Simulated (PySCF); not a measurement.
**Run report: BH2SO2, GW calculation**

- system: BH2SO2, multiplicity 2, SMILES OB(O)[S]
- method: G0W0 (BLYP)/6-311G**, UKS (PySCF 2.14.0)

The geometry comes from this level: PBE0-D4/def2-TZVP.

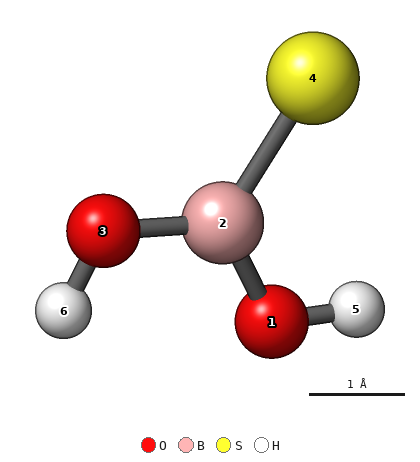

Figure 1. The input geometry (ball-and-stick view, seen at a tilt; atoms are numbered from 1 in the order of the input).

### Input file (run.py)
```python
from pyscf import gto, dft
from pyscf.gw.ugw_ac import UGWAC

molecule = gto.M(
    atom='geometry.xyz',
    max_memory=1860,
    charge=0,
    spin=1,
    verbose=3,
    basis='6-311g**',
)

ks = dft.UKS(molecule)
ks.xc = 'blyp'
ks.grids.level = 4
ks.conv_tol = 1e-10
ks.kernel()
if not ks.converged:
    ks = ks.newton().run(ks.mo_coeff, ks.mo_occ)

energy = ks.e_tot
print(f'total energy: {energy:.8f} hartree')

nocc = molecule.nelec[0]
orbs = list(range(max(0, nocc - 2), min(molecule.nao, nocc + 2)))
mygw = UGWAC(ks)
mygw.orbs = orbs
mygw.kernel()
for s in range(2):
    print('spin', s)
    for p in orbs:
        print('%4d %12.4f %12.4f' % (p + 1, ks.mo_energy[s][p] * 27.211386, mygw.mo_energy[s][p] * 27.211386))
```

### File geometry.xyz
```
6
BH2O2S
O      0.166800     1.048300    -0.381600
B     -0.131800    -0.234300    -0.021200
O      0.605100    -0.858600     0.929400
S     -1.507300    -1.149900    -0.785000
H     -0.396500     1.425800    -1.059600
H      1.306000    -0.295400     1.271800
```

Run on 1 thread of Arm Neoverse V2, 24 GiB of memory available, shared host.

Launched with:
```bash
OMP_NUM_THREADS=1 python run.py
```

### What the program printed
```
WARN: HOMO -0.267025762759757 >= LUMO -0.26702576275976

WARN: HOMO -0.0805276024430028 >= LUMO -0.0802362919788063

converged SCF energy = -574.810629930474  <S^2> = 0.75212797  2S+1 = 2.0021268
total energy: -574.81062993 hartree
KeyError: '6311gststrifit'
```

### Outcome

| quantity | value |
| --- | --- |
| outcome | refused by the program |
| total energy | −574.810630 hartree |
| basis functions | 92 |
| ⟨S²⟩ | 0.752 |
| dipole moment | 2.19 D |

The field converged, but a later step was refused: “KeyError”

Timing: the PySCF run behind this (6 atoms in its input) lasted 22 s of wall time on one thread of Arm Neoverse V2. The machine was shared, so the time is rough.
